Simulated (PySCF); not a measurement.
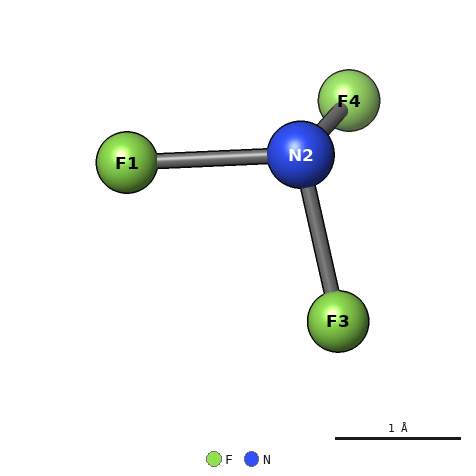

The view is orthographic, and the bar gives the scale. Geometry: a frame of a GFN2-xTB molecular-dynamics simulation, not a minimum.

Reconstruct the coordinates (Å) as seen: x to the right, y up, z towards the viewer, origin at the mean of the atomic positions.

```xyz
4
NF3
F   -1.21   0.18   0.28
N    0.18   0.24   0.33
F    0.48  -1.09   0.27
F    0.56   0.67  -0.89
```

Timing: the PBE0/pcSseg-1 NMR shielding run behind this (4 atoms in its input) took 4.6 s of wall time on one thread (processor not recorded).
